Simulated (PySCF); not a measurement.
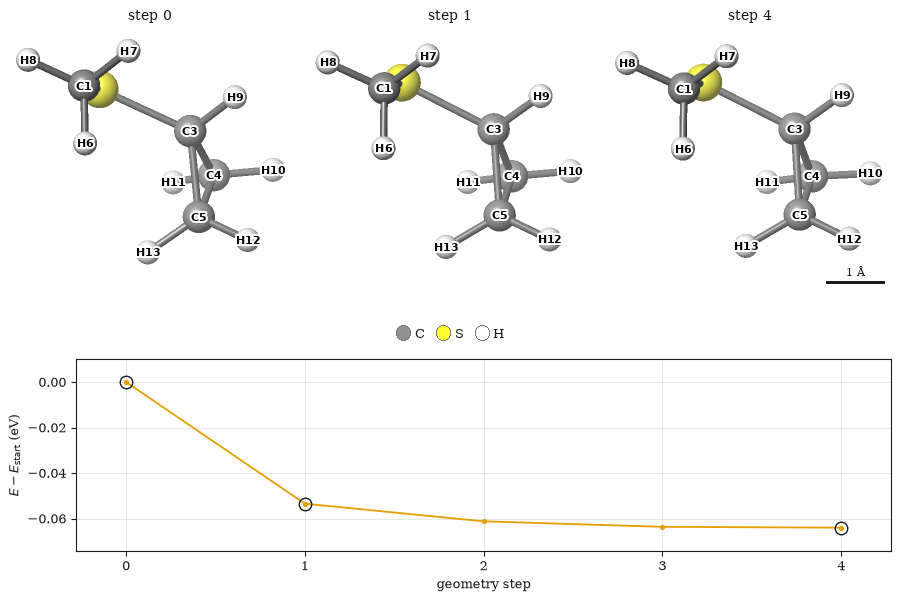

Frames of a relaxation of C4H8S, marked on the history of the run. Style: ball-and-stick. Shown from a free direction.

The start comes from MMFF94s.

Computed with PBE0-D3(BJ)/def2-SVP geometry optimisation, gas phase (PySCF 2.14.0, density-fitted response routines). 

Q: What happens along the run?

A: The atom that moves furthest after the best rigid fit is an H atom (0.18 Å). Largest moves by element: H 0.18 Å, S 0.13 Å, C 0.08 Å. Some distances before and after: C–S 1.738 → 1.781 Å, C–H 1.084 → 1.093 Å, C–C 1.501 → 1.497 Å. Among the angles between lasting bonds that change: S–C–H 109.5° → 107.0°, S–C–C 119.7° → 117.3°, C–C–H 119.2° → 117.1°. Over 4 geometry steps the energy falls by 0.064 eV. Cost: 24 s on 1 thread of Arm Neoverse V1, on a shared host. From step 0 to 1: an H atom moves most (0.17 Å), energy −0.053 eV. From step 1 to 4: an H atom moves most (0.04 Å), energy −0.011 eV.
